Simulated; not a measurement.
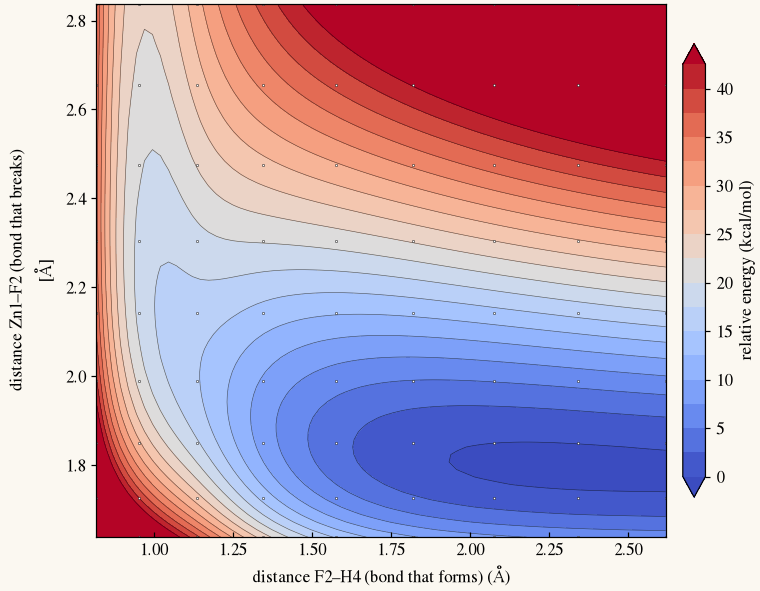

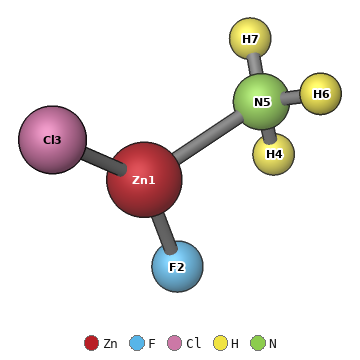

Energy landscape of the reacting system ClFH₃NZn (fragments ClFH₃NZn where the first distance is long, ClH₂NZn + FH where the second is long). 
- First axis: distance F2–H4 (bond that forms). Second axis: distance Zn1–F2 (bond that breaks).
- Relaxed at each point: all other coordinates.
- The scan uses a 9 × 9 grid.
- Points are written as (first, second).
- Energies are in kcal/mol, from the lowest grid point.
- The reference is spin-restricted, so regions where a bond is pulled apart into radicals lie too high.
- These are results of an electronic-structure code, RKS PBE0-D4/def2-SVP, not measurements.

Drawn: filled contours, dots at the grid points, one colour for all values above the top of the scale. Between grid points the surface is interpolated. The second picture is the structure at the lowest point.

### Where are the wells?

The lowest grid point is at (2.075 Å, 1.850 Å). It is the only kind of minimum in the scanned range. The highest grid point, (0.819 Å, 1.638 Å), lies 78.1 kcal/mol above the lowest.

Each point was launched as `dft run input.yaml --threads 1 --pin off --max-ram 2560MiB --backend cpu --events-out ev --progress --plain --runs-dir out`. The whole map (81 points run) took 21 min on 1 thread of Arm Neoverse V1 (shared host).
